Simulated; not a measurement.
# What LaN (model cell, started as CsCl type) distorts into, part 2 of 2

Which phase does LaN (model cell, started as CsCl type) fall into along its unstable mode, and how much energy does it gain?

DFT PBEsol, scalar-relativistic, plane waves, PAW.

So far, highest frequency on the path or at a solved wavevector (cm⁻¹): step 2 (response at finite wavevector) 495. Also lowest frequency on the path (cm⁻¹): step 2 -287.

The structure was built from a prototype and need not be the compound's stable phase.

### Step 6. Relaxation from the frozen mode

Starting from the lowest point found, all atoms and the cell are let go, so that strain and other modes of the same symmetry can join in.

The input, input.yaml:

```yaml
crystal:
  lattice:
    - [3.1239275038, 0.0, 0.0]
    - [0.0, 3.1239275038, 0.0]
    - [0.0, 0.0, 3.1239275038]
  atoms:
    - { symbol: La, position: [0.0, -0.0103293933, 0.0] }
    - { symbol: "N", position: [0.5, 0.6024351556, 0.5] }
kpoints:
  mp_grid: { grid: [12, 12, 12] }
hamiltonian:
  xc: pbesol
scf:
  occupations: { method: methfessel_paxton, width: 0.15 }
output:
  forces: true
  stress: true
  eigenvalues: true
relax:
  adjacent_minimum: "off"
  f_tol: 0.002
  max_steps: 120
  cell: { stress_tol: 0.03 }
```

Launch:

```
$ dft run input.yaml --threads 4 --pin off --max-ram 7168MiB --backend cpu --events-out ev --progress --plain --runs-dir out
```

Numbers of over 12 decimals in the logs are rounded to 6 here.

Log:

```text
[...]
Crystal: 2 atoms, lattice volume = 30.486 Å³
Basis set: ecut = 420 eV, 619 PW (Γ), exchange–correlation on 48×48×48 points (8 copies of the dense FFT grid, shifted against one another)
Bands: 12, of which v1, the nominal top of the filled ones, is band 8 counted from 1 (7 counted from 0)
Symmetry: 8 space group operations
[...]
k-points: 196 of 1728 (time reversal used)
[...]
SCF iter   1: F=—  HF=-6541.527570 eV  |F-HF|=—  |Δ(HF+E_count)|=         —  Δρ=1.26e-2  dr2=4.41e-2  ethr=1.77e-3  ⟨swp⟩=3.7  Hψ=10399  notcnv=0
[...]
SCF iter   6: F=-6541.519574 eV  HF=-6541.519574 eV  |F-HF|=6.41e-9  |Δ(HF+E_count)|=   1.82e-7  S|Δr|=    0.00e0  Δρ=1.06e-5  dr2=2.14e-8  ethr=6.25e-10  ⟨swp⟩=6.3  Hψ=11553  notcnv=0
SCF 1 converged in 6 iterations: F = -6541.519574 eV  dr2 = 2.14e-8
[...]
relax step   1: F+E_penalty+E_count = -6541.51957435 eV  Δ(F+E_penalty+E_count) = +0.000e0 eV  max|allowed force component| = 1.156e-1 eV/Å  Δτ_max = 0.0000 Å  P = +4.391 GPa  Ω = 30.486 Å³  (6 SCF iters, dr2 threshold 1.00e-7 eV, accepted)
Crystal: 2 atoms, lattice volume = 33.418 Å³
Basis set: ecut = 420 eV, 651 PW (Γ), exchange–correlation on 48×48×48 points (8 copies of the dense FFT grid, shifted against one another)
[...]
SCF iter   6: F=-6541.489706 eV  HF=-6541.489706 eV  |F-HF|=2.12e-8  |Δ(HF+E_count)|=   2.75e-7  S|Δr|=    0.00e0  Δρ=1.52e-5  dr2=5.59e-8  ethr=1.25e-9  ⟨swp⟩=7.1  Hψ=13685  notcnv=0
SCF 2 converged in 6 iterations: F = -6541.489706 eV  dr2 = 5.59e-8
[...]
relax step   2: F+E_penalty+E_count = -6541.48970633 eV  Δ(F+E_penalty+E_count) = +2.987e-2 eV  max|allowed force component| = 2.410e-1 eV/Å  Δτ_max = 0.0232 Å  P = -6.506 GPa  Ω = 33.418 Å³  energy of the carried Pulay correction = -5.435e-3 eV  (6 SCF iters, dr2 threshold 2.00e-7 eV, rejected (line search))
Crystal: 2 atoms, lattice volume = 31.655 Å³
[...]
SCF iter   9: F=-6541.530331 eV  HF=-6541.530331 eV  |F-HF|=9.09e-13  |Δ(HF+E_count)|=  2.73e-12  S|Δr|=    0.00e0  Δρ=3.83e-8  dr2=2.19e-13  ethr=1.00e-12  ⟨swp⟩=5.5  Hψ=10123  notcnv=0
SCF 3 converged in 9 iterations: F = -6541.530331 eV  dr2 = 2.19e-13
relax step   3: F+E_penalty+E_count = -6541.53033107 eV  Δ(F+E_penalty+E_count) = -1.076e-2 eV  max|allowed force component| = 2.570e-2 eV/Å  Δτ_max = 0.0108 Å  P = -0.435 GPa  Ω = 31.655 Å³  energy of the carried Pulay correction = -2.229e-3 eV  (9 SCF iters, accepted)
[...]
relax step   4: F+E_penalty+E_count = -6541.53031040 eV  Δ(F+E_penalty+E_count) = +2.068e-5 eV  max|allowed force component| = 2.181e-2 eV/Å  Δτ_max = 0.0017 Å  P = -0.443 GPa  Ω = 31.678 Å³  energy of the carried Pulay correction = -2.271e-3 eV  (4 SCF iters, dr2 threshold 2.00e-7 eV, accepted)
[...]
relax step   5: F+E_penalty+E_count = -6541.53058048 eV  Δ(F+E_penalty+E_count) = -2.701e-4 eV  max|allowed force component| = 1.671e-3 eV/Å  Δτ_max = 0.0005 Å  P = +0.004 GPa  Ω = 31.565 Å³  energy of the carried Pulay correction = -2.060e-3 eV  (5 SCF iters, dr2 threshold 2.00e-7 eV, accepted)
[...]
relax step   6: F+E_penalty+E_count = -6541.53063043 eV  Δ(F+E_penalty+E_count) = -4.995e-5 eV  max|allowed force component| = 3.207e-3 eV/Å  Δτ_max = 0.0023 Å  P = +0.012 GPa  Ω = 31.601 Å³  energy of the carried Pulay correction = -2.128e-3 eV  (5 SCF iters, dr2 threshold 2.00e-7 eV, accepted)
[...]
relax step   7: F+E_penalty+E_count = -6541.53065111 eV  Δ(F+E_penalty+E_count) = -2.068e-5 eV  max|allowed force component| = 9.804e-5 eV/Å  Δτ_max = 0.0010 Å  P = -0.002 GPa  Ω = 31.592 Å³  energy of the carried Pulay correction = -2.110e-3 eV  (7 SCF iters, dr2 threshold 6.43e-10 eV, accepted)
[...]
relax step   8: F+E_penalty+E_count = -6541.53320244 eV  Δ(F+E_penalty+E_count) = -2.551e-3 eV  max|allowed force component| = 2.301e-4 eV/Å  Δτ_max = 0.0000 Å  P = +0.123 GPa  Ω = 31.592 Å³  stress off target by 1.26e-1 GPa  SCF on the basis re-selected at this cell (its energy is not comparable with the rows above)  (7 SCF iters)
[...]
relax step   9: F+E_penalty+E_count = -6541.53312081 eV  Δ(F+E_penalty+E_count) = +8.163e-5 eV  max|allowed force component| = 2.989e-4 eV/Å  Δτ_max = 0.0018 Å  P = -0.002 GPa  Ω = 31.646 Å³  energy of the carried Pulay correction = -1.018e-4 eV  (5 SCF iters, dr2 threshold 3.99e-8 eV, accepted)
[...]
SCF iter   6: F=-6541.533244 eV  HF=-6541.533244 eV  |F-HF|=1.82e-12  |Δ(HF+E_count)|=  3.64e-12  S|Δr|=    0.00e0  Δρ=3.12e-8  dr2=1.73e-13  ethr=1.00e-12  ⟨swp⟩=5.0  Hψ=9383  notcnv=0
SCF 10 converged in 6 iterations: F = -6541.533244 eV  dr2 = 1.73e-13
relax step  10: F+E_penalty+E_count = -6541.53324354 eV  Δ(F+E_penalty+E_count) = -1.227e-4 eV  max|allowed force component| = 2.903e-4 eV/Å  Δτ_max = 0.0000 Å  P = -0.000 GPa  Ω = 31.646 Å³  stress off target by 1.18e-3 GPa  SCF on the basis re-selected at this cell (its energy is not comparable with the rows above)  (6 SCF iters)
[...]
SCF converged after 6 iterations
[...]
Free energy (F): -6541.533244 eV
[...]
Internal energy: -6541.534403 eV  (E = F + TS)
E sigma→0 (E₀):  -6541.533533 eV
Entropy (-TS):   0.001159 eV (0.580 meV/atom)
Fermi energy:    14.280729 eV
[...]
--- Forces (eV/Å), atoms counted from 1 ---
  atom   1  La    -0.00000000    -0.00029027     0.00000000
  atom   2  N     -0.00000000     0.00029026     0.00000000
  max |Σ_I F_I| component: 8.27e-9 eV/Å
--- Stress (GPa, compression-positive) ---
       -0.001184      -0.000000       0.000000
       -0.000000       0.000967       0.000000
        0.000000       0.000000      -0.001184
  P = ⅓ Tr σ = -0.0005 GPa (-0.005 kbar)
--- Band table (eV; the first three rows and the last of 196) ---
  k-point 0: bands = [... 4 lower, 2.2775, 12.3588, 13.7405, 14.3815, 14.3815, 16.1784, 17.6172, 17.6172]
  k-point 1: bands = [... 4 lower, 2.5361, 12.4322, 13.7162, 14.2794, 14.4164, 16.1221, 17.5848, 17.6271]
  k-point 2: bands = [... 4 lower, 3.0187, 12.5739, 13.2275, 13.9988, 15.0413, 15.9727, 17.5044, 17.6562]
  k-point 195: bands = [... 4 lower, 2.6536, 10.1983, 10.1983, 10.3108, 17.7690, 17.7949, 17.7949, 18.1555]
--- Relaxed structure (8 steps of the walk, 7 accepted, 2 SCFs on fresh bases) ---
  F+E_penalty+E_count = -6541.53324354 eV   max|allowed force component| = 2.903e-4 eV/Å   (the final SCF, on the basis selected at the relaxed cell)
  cell:  # Å, volume = 31.6457 Å³
    - [3.165014, 0, 0.0]
    - [0, 3.159105, 0.0]
    - [0.0, 0.0, 3.165014]
  atoms:
    - { symbol: La, position: [0, -0.015498, 0.0] }
    - { symbol: N, position: [0.5, 0.607604, 0.5] }
```

It took 43 s on 4 threads of Arm Neoverse N1, shared host; peak memory 0.43 GiB; 2.8 min of CPU time.

The steps of the relaxation:

| step | energy less that of the first step (eV) | largest force component (eV/Å) | pressure (GPa) | volume (Å³) |
| --- | --- | --- | --- | --- |
| 1 | 0.0000 | 0.1156 | 4.39 | 30.49 |
| 2 | 0.0299 | 0.2410 | -6.51 | 33.42 |
| 3 | -0.0108 | 0.0257 | -0.43 | 31.66 |
| 4 | -0.0107 | 0.0218 | -0.44 | 31.68 |
| 5 | -0.0110 | 0.0017 | 0.00 | 31.57 |
| 6 | -0.0111 | 0.0032 | 0.01 | 31.60 |
| 7 | -0.0111 | 0.0001 | 0.00 | 31.59 |
| 8* | -0.0136 | 0.0002 | 0.12 | 31.59 |
| 9 | -0.0135 | 0.0003 | 0.00 | 31.65 |
| 10* | -0.0137 | 0.0003 | 0.00 | 31.65 |

Relaxation steps marked * repeat the geometry before them on a plane-wave basis chosen anew for their cell, so energy and pressure can jump there. Relaxation step 2 was tried and not accepted.

Forces are held to the 8 operations that the run works with; a distortion that breaks them can't arise in this run.

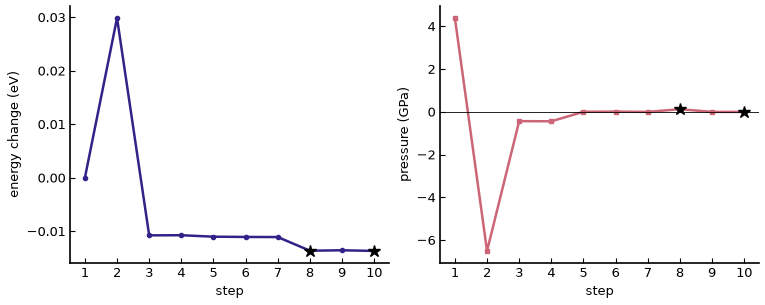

Energy and pressure along the relaxation. Stars mark steps on a basis chosen anew.

| conventional cell, symmetrised | before | after | change |
| --- | --- | --- | --- |
| a (Å) | 3.124 | 3.165 | +1.3 % |
| b (Å) | 3.124 | 3.165 | +1.3 % |
| c (Å) | 3.124 | 3.159 | +1.1 % |
| volume (Å³/atom) | 15.24 | 15.82 | +3.8 % |

The atoms that moved most (Å, as changes of fractional coordinates times the final cell):

| atom | dx | dy | dz | length |
| --- | --- | --- | --- | --- |
| La1 | 0.000 | -0.016 | 0.000 | 0.016 |
| N2 | 0.000 | 0.016 | 0.000 | 0.016 |

Final coordinates:

```
La N
1.0
     3.16501    0.00000    0.00000
     0.00000    3.15910    0.00000
     0.00000    0.00000    3.16501
La N
1 1
Direct
  0.00000 0.98450 0.00000
  0.50000 0.60760 0.50000
```

Numbers from this step:

```yaml
pressure: -4.67e-4 GPa
volume_per_atom: 15.82 Å³
```

The distorted start has space group P4mm; the relaxation ends in P4mm.

### Step 7. The new phase in its own primitive cell

The relaxed structure is symmetrised, reduced to its primitive cell and relaxed tightly, as its phonons need.

input.yaml, the sections that differ from step 6:

```yaml
crystal:
  lattice:
    - [3.1650140788, 0.0, 0.0]
    - [0.0, 3.1650140788, 0.0]
    - [0.0, 0.0, 3.1591047591]
  atoms:
    - { symbol: La, position: [0.0, 0.0, 0.0154983478] }
    - { symbol: "N", position: [0.5, 0.5, 0.3923958899] }
relax:
  adjacent_minimum: "off"
  f_tol: 0.001
  max_steps: 60
  cell: { stress_tol: 0.01 }
# kpoints, hamiltonian, scf, output: as in step 6
```

Log:

```text
[...]
Crystal: 2 atoms, lattice volume = 31.646 Å³
Basis set: ecut = 420 eV, 619 PW (Γ), exchange–correlation on 48×48×48 points (8 copies of the dense FFT grid, shifted against one another)
Bands: 12, of which v1, the nominal top of the filled ones, is band 8 counted from 1 (7 counted from 0)
Symmetry: 8 space group operations
[...]
k-points: 196 of 1728 (time reversal used)
[...]
k-point 195: bands = [... 4 lower, 2.6536, 10.1983, 10.1983, 10.3108, 17.7690, 17.7949, 17.7949, 18.1555]
--- Relaxed structure (1 steps of the walk, 1 accepted, 1 SCFs on fresh bases) ---
[...]
cell:  # Å, volume = 31.6457 Å³
    - [3.1650140788, 0.0, 0.0]
    - [0.0, 3.1650140788, 0.0]
    - [0.0, 0.0, 3.1591047591]
  atoms:
    - { symbol: La, position: [0.0, 0.0, 0.0154983478] }
    - { symbol: N, position: [0.5, 0.5, 0.3923958899] }
[key lines of the parts left out:]
SCF converged after 6 iterations
Free energy (F): -6541.533244 eV
Fermi energy:    14.280729 eV
P = ⅓ Tr σ = -0.0005 GPa (-0.005 kbar)
```

Wall time 8.8 s (4 threads); peak memory 0.43 GiB.

Little changed from the start: no atom moved by 0.005 Å and no cell edge by 0.1 %.

The largest force component left is 0.29 meV/Å and the pressure is 0.000 GPa, within the tolerances set. The cell now holds 15.82 Å³/atom.

### Step 8. Modes of the new phase

A relaxed structure may still be a saddle point, so its zone-centre modes are computed. No field response is asked, since the mesh shows no gap.

Edit input.yaml of step 7 so:

```diff
@@ -15,9 +15,4 @@
 output:
-  forces: true
-  stress: true
   eigenvalues: true
-relax:
-  adjacent_minimum: "off"
-  f_tol: 0.001
-  max_steps: 60
-  cell: { stress_tol: 0.01 }
+phonons:
+  method: dfpt
```

Log:

```text
zone centre: on kpoints.mp_grid the ground state, and the responses unless they are solved on pairs of k-points, stand on 343 of the mesh's 1728 k-points, reduced under 4 symmetry operations, with k and −k counted as one. Each operation leaves every solved displacement unchanged or reverses it
[...]
Crystal: 2 atoms, lattice volume = 31.646 Å³
Basis set: ecut = 420 eV, 619 PW (Γ), exchange–correlation on 48×48×48 points (8 copies of the dense FFT grid, shifted against one another)
Bands: 12, of which v1, the nominal top of the filled ones, is band 8 counted from 1 (7 counted from 0)
Symmetry: 8 space group operations
k-points: 343 of 1728 (irreducible under 4 space group operations, time reversal used)
[...]
SCF iter   1: F=—  HF=-6541.541707 eV  |F-HF|=—  |Δ(HF+E_count)|=         —  Δρ=1.27e-2  dr2=4.89e-2  ethr=1.77e-3  ⟨swp⟩=3.5  Hψ=18022  notcnv=0
[...]
SCF iter   9: F=-6541.533244 eV  HF=-6541.533244 eV  |F-HF|=2.73e-12  |Δ(HF+E_count)|=  2.18e-11  S|Δr|=    0.00e0  Δρ=3.68e-8  dr2=3.95e-13  ethr=1.00e-12  ⟨swp⟩=5.3  Hψ=17437  notcnv=0
[...]
SCF 1 converged in 9 iterations: F = -6541.533244 eV  dr2 = 3.95e-13
[...]
DFPT response loops at Γ: preconditioner auto → Kerker (q_TF=auto, 2.435 Å⁻¹) (partly filled bands, converged f_vac=0.000); β = 1.00, the filter's whole step (`scf.mixing.beta` (0.50) is not read by the response loops under this deck's `scf.mixing.preconditioner`; to damp them name `kerker` or `kerker_dos`, under which they read `scf.mixing.beta`, and type it under 1.00, their step now; both keys bind the ground state too); Broyden in place of MSR1
SCF converged after 9 iterations
[...]
Free energy (F): -6541.533244 eV
[...]
Internal energy: -6541.534403 eV  (E = F + TS)
E sigma→0 (E₀):  -6541.533533 eV
Entropy (-TS):   0.001159 eV (0.580 meV/atom)
Fermi energy:    14.280729 eV
[...]
--- Band table (eV; the first three rows and the last of 343) ---
  k-point 0: bands = [... 4 lower, 2.2775, 12.3588, 13.7405, 14.3815, 14.3815, 16.1784, 17.6172, 17.6172]
  k-point 1: bands = [... 4 lower, 2.4521, 12.4629, 13.7957, 14.3168, 14.3168, 16.0471, 17.5905, 17.6277]
  k-point 2: bands = [... 4 lower, 2.8064, 12.4918, 13.9557, 14.1317, 14.1317, 16.0808, 17.4895, 17.6602]
  k-point 342: bands = [... 4 lower, 2.6536, 10.1983, 10.1983, 10.3108, 17.7690, 17.7949, 17.7949, 18.1555]
--- Phonons (Γ-DFPT): 4 representative perturbations + reference, on 343 of 1728 k-points (Σ response iterations 12) ---
  k mesh reduced under 4 symmetry operations, with k and −k counted as one. Each operation leaves every solved displacement unchanged or reverses it
  ASR residual: 2.576e-5 → 0.000e0 eV/Å²; symmetrization residual: 5.332e-7 eV/Å²
  ASR residual per site (eV/Å²): 1.65e-5 2.58e-5
  Γ frequencies (cm⁻¹): -207.62 -207.62 0.00 0.00 0.00 219.07
  non-analytic LO–TO correction: not included (Born effective charges unavailable; polar crystals: no LO–TO splitting at Γ)
```

The job ended after 29 s (4 threads; peak memory 0.77 GiB; 1.8 min of CPU time).

This step gave:

```yaml
sum_rule_residual_before_enforcement: 2.58e-5 eV/Å²
point_group: 4mm
highest_optical_mode_at_the_zone_centre_no_lo_to_term: 219.1 cm⁻¹
lowest_optical_zone_centre_mode: -207.6 cm⁻¹
```

Patterns of degenerate modes are one choice out of their space. The modes at Γ (shares of kinetic energy by element, %) (negative means imaginary):

| mode | frequency (cm⁻¹) | symmetry | La % | N % |
| --- | --- | --- | --- | --- |
| 1 | -207.6 | E | 9 | 91 |
| 2 | -207.6 | E | 9 | 91 |
| 3 | 0.0 | acoustic | 91 | 9 |
| 4 | 0.0 | acoustic | 91 | 9 |
| 5 | 0.0 | acoustic | 91 | 9 |
| 6 | 219.1 | A1 | 9 | 91 |

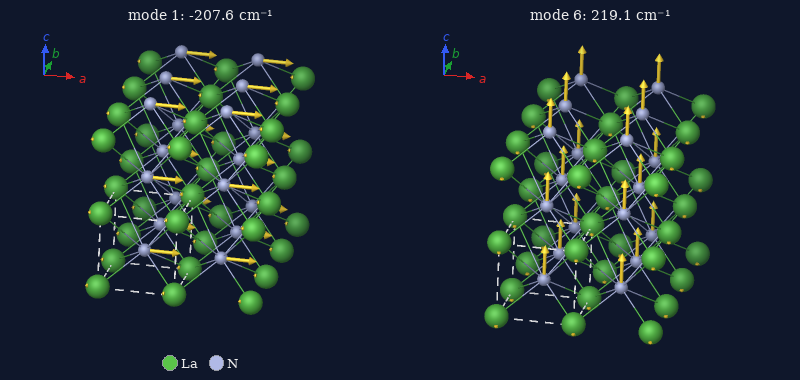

Displacement patterns of modes 1 and 6 at Γ; arrows are exaggerated. 2×3×3 cells are drawn. Some periodic images of atoms are drawn too.

Before it was imposed, the acoustic sum rule was missed by 2.6e-5 eV/Å². Small misses are needed for a sound result but don't prove that mesh and cutoff are converged. The lowest optical mode is imaginary, 207.6i cm⁻¹, so the energy falls along it.

### Step 9. Summary of results

```
unstable mode of the parent                                                      : q = (0, 0, 0), 287i cm⁻¹
depth at the lowest point sampled                                                : 24.2 meV/atom
largest atomic shift at that point                                               : 0.32 Å
space group reached (within 0.01 Å)                                              : P4mm
energy gained over the parent (first relaxation, on the mesh of the frozen mode) : 31.0 meV/atom
volume per atom, phase reached                                                   : 15.8 Å³
lowest optical zone-centre mode, phase reached                                   : -208 cm⁻¹
highest optical mode at the zone centre (no LO-TO term), phase reached           : 219 cm⁻¹
```

Along this mode the structure falls into P4mm, 31.0 meV/atom below the parent. At the parent's cell the well is 24.20 meV/atom deep on the steps tried, with its lowest point at a shift of 0.32 Å. Relaxing atoms and cell changes the gain by +6.79 meV/atom against the lowest step (energies at zero smearing). The new phase still has an imaginary mode at the zone centre of its cell, so it is a saddle point on the way to a lower structure. Of the 4 patterns followed to their end from this parent, this one ends 485 meV/atom above the lowest, R3m. Each path keeps the symmetry of its pattern, so a lower phase may lie along a pattern not tried. With no gap, or one that is small against the smearing, the frequencies hang on the k mesh and the smearing, most of all near Kohn anomalies. A semilocal functional can close a gap that the real compound would have, so the metallic treatment may be an artefact of the level. Spin-orbit coupling is left out, which can matter for the heavy elements here. A phonon run warned that its eigensolver left some bands unconverged in a pass. The starting cell was built on a prototype and not taken from a measurement, so the phase need not exist.

[Logs are printed without paths, hosts, clocks, repeated set-up lines and the standing remarks that a program may print on its own settings, such as how far it seeks lower states.]

[Hosts, paths, dates, database ids (printed as entryN), source tags and the programs' standing remarks are cut or masked in the printed files.]
